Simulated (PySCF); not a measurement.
Consider C3H3AsNiO3 (SMILES [O+]#[C-]->[Ni](<-[AsH3])(<-[C-]#[O+])<-[C-]#[O+]).

Input

```
{"job": {"kind": "uv", "xc": "B3LYP", "basis": "def2-SVPD", "ip": false, "nstates": 15}, "charge": 0, "multiplicity": 1}
Ni    -0.020848    -0.018510    -0.671054
As     0.033970     0.025953     1.638892
H      0.696603     1.164448     2.389210
H      0.714642    -1.081557     2.419327
H     -1.238349     0.025721     2.463353
C      1.683372    -0.048552    -1.211867
O      2.760277    -0.068627    -1.590158
C     -0.850613     1.472349    -1.211765
O     -1.354655     2.417544    -1.607033
C     -0.894617    -1.511468    -1.128034
O     -1.431731    -2.462801    -1.459970
```

Launched as:

```sh
OMP_NUM_THREADS=1 python probes_run.py task.json out
```

Geometry: PBE0-D3(BJ)/def2-SVP.

Theory: B3LYP/def2-SVPD, SCF density, gas phase (PySCF 2.14.0).

What will maps of the electron density and electron localisation function show?

C–O (1.14 Å): the density is about 4 e/Å³ at the midpoint; the ELF peaks at about 0.90 between the atoms (a short, multiple covalent bond).
C–Ni (1.79 Å): ρ is about 0.94 e/Å³ halfway; the ELF peaks at about 0.90 in the valence shell of C, 0.6 Å from its nucleus, and is about 0.20 at the midpoint.

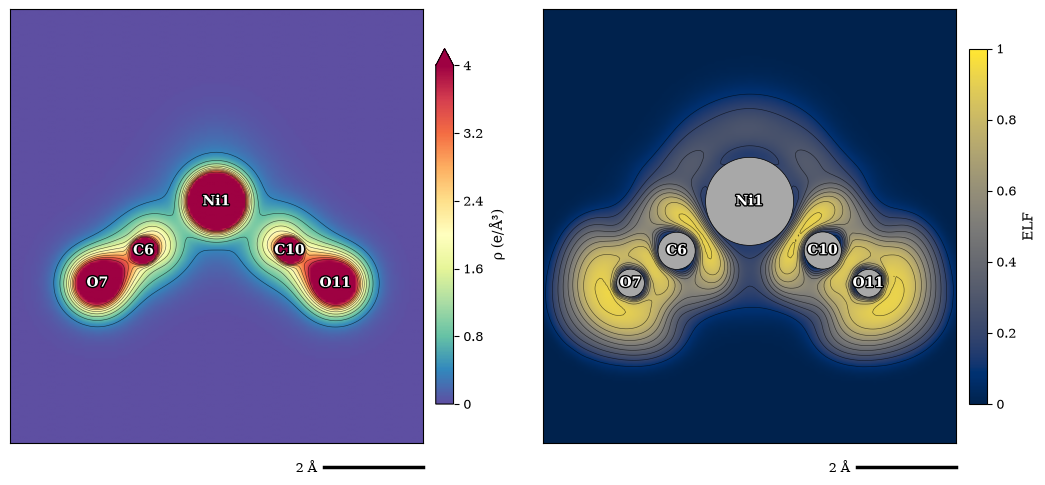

Computed electron density and electron localisation function on the plane of atoms C6, Ni1 and C10, in this order. Grey discs cover the atomic cores in the ELF map. 

Cost: the TDDFT B3LYP/def2-SVPD run behind this (11 atoms in its input) took 72 s of wall time on one thread of Arm Neoverse V2, with a peak memory of 0.99 GiB. The host was shared with other jobs.
